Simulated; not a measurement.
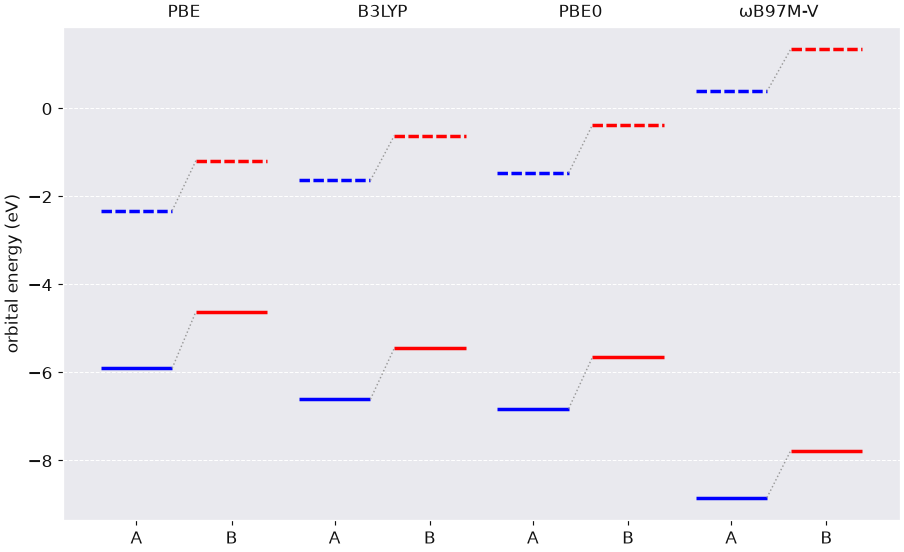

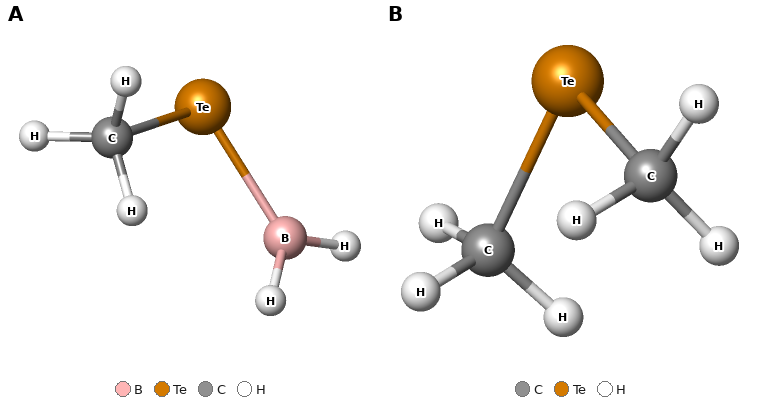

One change: A, CH₅BTe (SMILES B[Te]C), becomes B, C₂H₆Te (SMILES C[Te]C). BH₂ on Te is replaced by CH₃. HOMO (solid) and LUMO (dashed) computed in def2-TZVPP at PBE0-D4/def2-TZVP geometries, both minima by their frequencies, gas phase. Empty levels above zero depend strongly on the basis.

### What does the change do to HOMO and LUMO?

PBE: the HOMO rises by 1.29 eV, the LUMO rises by 1.14 eV, and the separation goes from 3.58 to 3.43 eV. B3LYP: the HOMO rises by 1.16 eV, the LUMO rises by 1.01 eV, and the separation goes from 4.97 to 4.83 eV. PBE0: the HOMO rises by 1.17 eV, the LUMO rises by 1.10 eV, and the separation goes from 5.35 to 5.28 eV. ωB97M-V: the HOMO rises by 1.07 eV, the LUMO rises by 0.96 eV, and the separation goes from 9.23 to 9.12 eV.

### Do the functionals agree on the effect?

They agree on the direction for both levels; the HOMO shift lies between 1.07 and 1.29 eV and the LUMO shift between 0.96 and 1.14 eV, while the separations themselves differ by up to 5.7 eV between functionals.

Known limits of this run: core potentials past krypton; spin-orbit coupling is left out, and with Te it can shift these values.
